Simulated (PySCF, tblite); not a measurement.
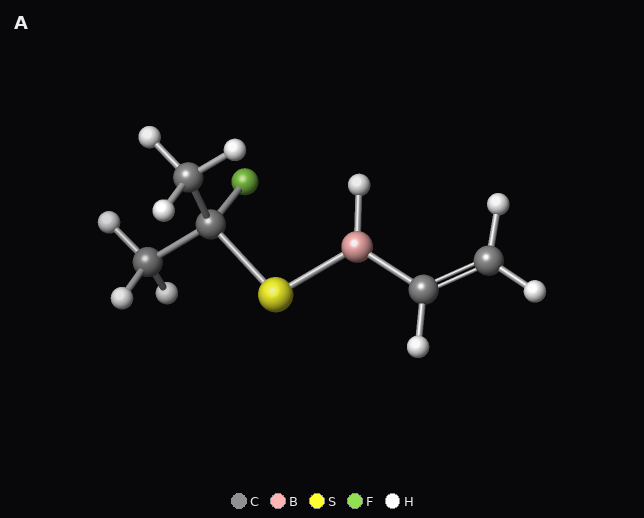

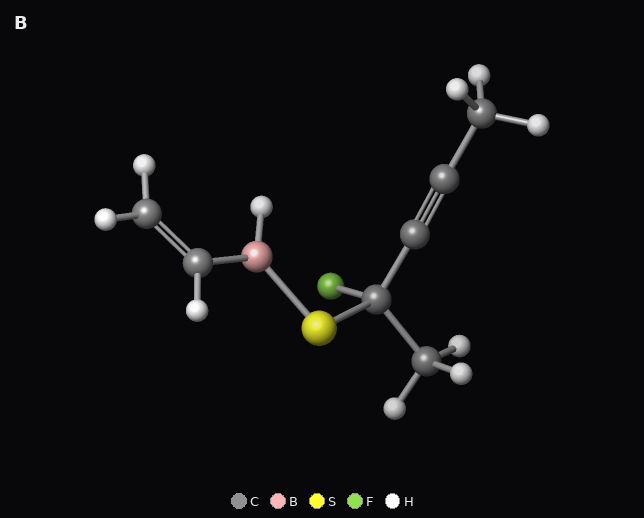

Two related species, optimised with GFN2-xTB; properties computed with PySCF 2.14.0. Both: charge 0, singlet.

Question. What are A and B?

Answer. A is C5H10BFS (C=CBSC(C)(C)F), B is C7H10BFS (C=CBS[C@@](C)(F)C#CC).

Compare them. With PBE0/pcSseg-1: dipole moment (D), HOMO–LUMO gap (eV), HOMO energy (Kohn–Sham orbital) (eV), shielding of B (ppm), Hirshfeld charge of B (e), IAO charge of B (e). With GFN2-xTB: mean B–C length (Å), mean B–H length (Å), mean B–S length (Å).

```
                            quantity      A      B
                   dipole moment (D)   1.40   2.32
                  HOMO–LUMO gap (eV)   5.90   5.70
HOMO energy (Kohn–Sham orbital) (eV)  −7.45  −7.25
                shielding of B (ppm)   40.8   39.6
           Hirshfeld charge of B (e)   0.07   0.07
                 IAO charge of B (e)  −0.08  −0.07
                 mean B–C length (Å)  1.544  1.545
                 mean B–H length (Å)  1.168  1.168
                 mean B–S length (Å)  1.769  1.768
```

Each is one conformer, and GFN2-xTB frequency runs at these geometries show minima.

The geometry is semi-empirical. Around B such bond lengths and angles can be off by a tenth of an ångström or more and by several degrees, and values that hang on the shape move with them.

Wall times with 18 to 20 atoms in the input: PBE0/pcSseg-1 NMR shielding in PySCF (2 runs), 2.3 to 3 min each. They ran on one thread of Intel Xeon at 2.5 GHz. Each time covers all that its run computed. The hosts were shared, so the times are rough.
